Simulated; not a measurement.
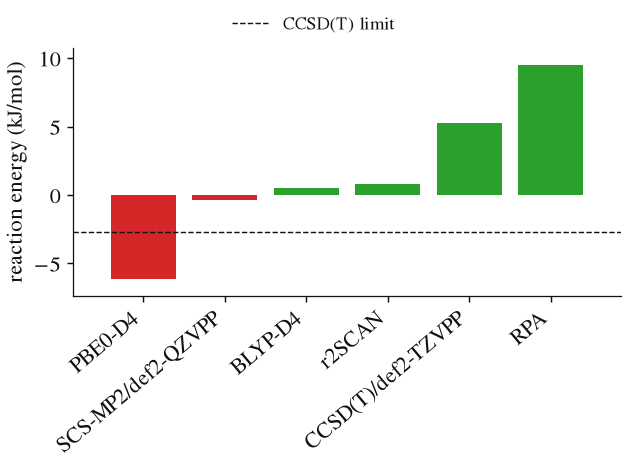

Electronic reaction energy of C₂H₉NO₃Si (CN(C)[Si](O)(O)O) + HBr (Br) → C₂H₈BrNO₂Si (CN(C)[Si](O)(O)Br) + H₂O (O) (SMILES in brackets) at several levels (functionals in def2-TZVPP unless a basis is named), isolated molecules at PBE0-D4 triple-zeta geometries, minima by their frequencies, no zero-point or thermal terms. The line is frozen-core CCSD(T) at the basis limit (MP2 extrapolated from triple and quadruple zeta, plus CCSD(T) less MP2 in a smaller set). RPA holds a correlation term that converges slowly with the basis, so part of the distance to the limit is basis error. No dispersion term is added to r2SCAN. The distance of SCS-MP2/def2-QZVPP and CCSD(T)/def2-TZVPP to the limit includes basis error. The limit lies 7.9 kJ/mol from CCSD(T)/def2-TZVPP, so the line itself is uncertain by a part of that.

**What do zero-point energy and temperature add?**

Zero-point change 6.6 kJ/mol; at 298.15 K and 1 bar the CCSD(T) limit plus thermal terms gives an enthalpy of reaction of 5.2 and a free energy of 4.6 kJ/mol (harmonic PBE0-D4 modes, ideal gas).

**Give the values.**

```csv
level,kJ/mol,less CCSD(T) limit
PBE0-D4,−6.1,−3.4
SCS-MP2/def2-QZVPP,−0.4,2.4
BLYP-D4,0.5,3.2
r2SCAN,0.8,3.5
CCSD(T)/def2-TZVPP,5.2,7.9
RPA,9.5,12.2
CCSD(T) limit,−2.7,0.0
```

Known limits of this run: no scalar relativity up to krypton; outer-core shells are correlated without core-valence functions, which makes the correlated values less sure; one conformer of each flexible molecule.
